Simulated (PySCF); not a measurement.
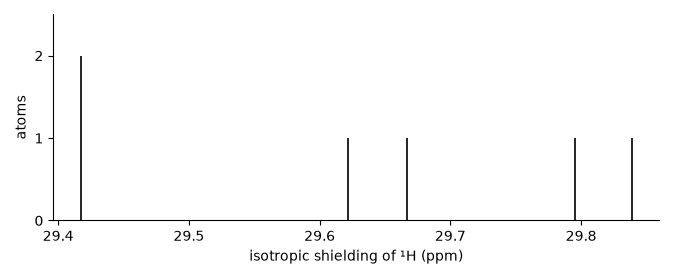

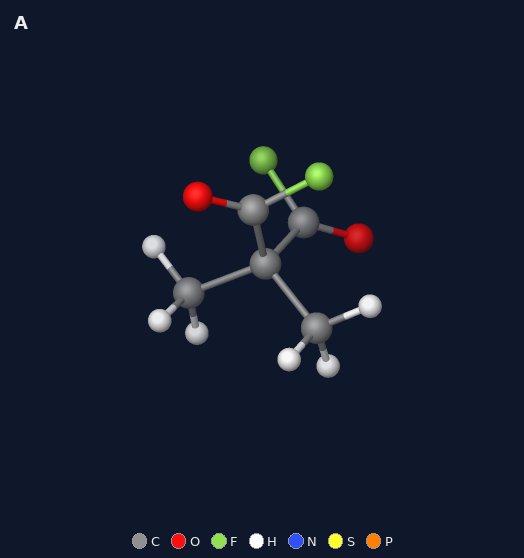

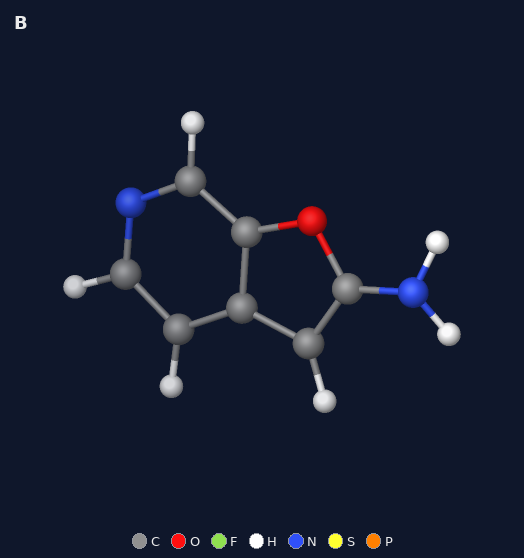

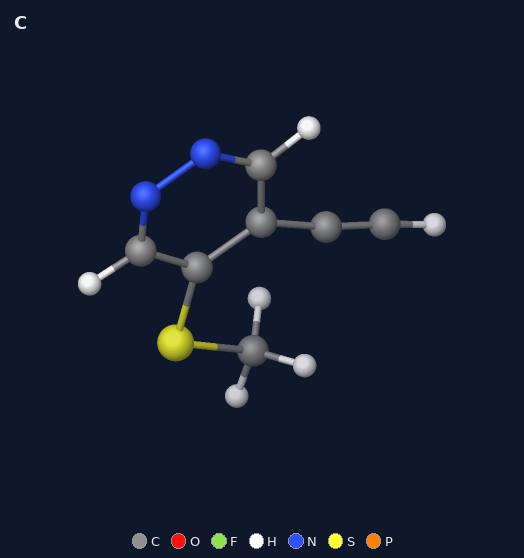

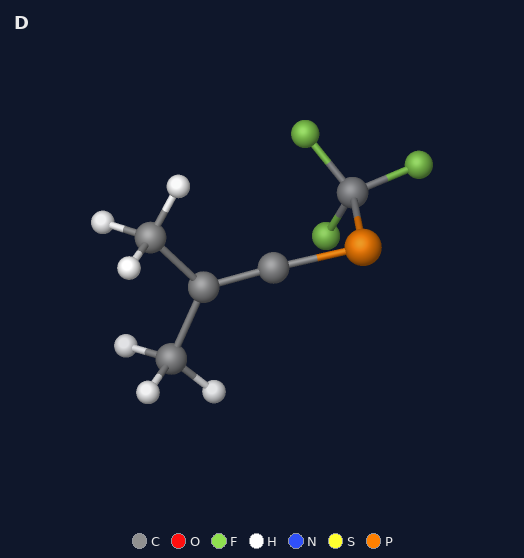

The sticks are computed shieldings of one of the molecules, for one fixed geometry (GFN2-xTB) with near-equal lines merged to their mean. Low shielding means a high chemical shift. Method: GIAO PBE0/pcSseg-1 NMR shielding, non-relativistic, gas phase (PySCF 2.14.0).

Which molecule gives this pattern?

D, `CC(C)=C=PC(F)(F)F`. Its 6 H atoms give lines at 29.42 (2 atoms), 29.62, 29.67, 29.80, 29.84 ppm.

The geometry is semi-empirical. Around P such bond lengths and angles can be off by a tenth of an ångström or more and by several degrees, and values that hang on the shape move with them.

Run times: 4 timed runs behind this (PBE0/pcSseg-1 NMR shielding; inputs of 15 to 16 atoms) took 28 to 38 s of wall time each, on one thread of Arm Neoverse V1 or Arm Neoverse V2. The hosts were shared, so the times are rough.
